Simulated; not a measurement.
# States layer by layer in three layers of 1T-GeS₂

The density of states of three layers of 1T-GeS₂, projected onto the atoms of each layer (PBE-D3(BJ), 24 × 24 k-points in the plane). Symbols along the top name the layers, the dashed line is the valence edge. The brightest or darkest 1 % of values share one colour.

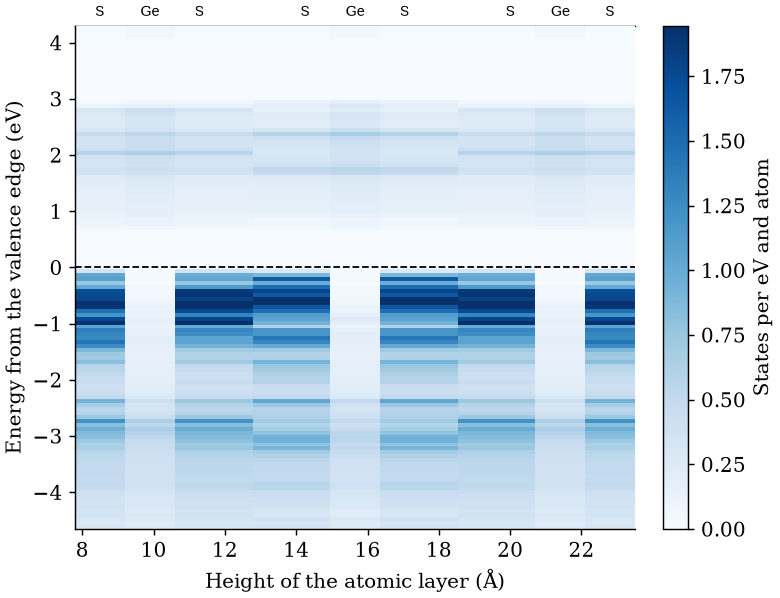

On this mesh of k-points the gap is 0.67 eV, and no layer has states in it. In the top 1 eV of the valence band the S layers at 8.5, 11.3, 20.0 and 22.8 Å have the most states per atom (1.39 per eV), in the lowest 1 eV of the conduction band the Ge layers at 9.9, 15.7 and 21.4 Å (0.19). The sheet is a model: the run doesn't tell whether it can be made.

Unless a measurement is named, the values are calculated.

Cost of the run (SCF and DOS, PBE-D3(BJ), GeS2, 9 atoms, k-mesh 24×24×1, cutoff 420 eV): 79 s of wall time on 2 threads of Arm Neoverse V2, shared host.
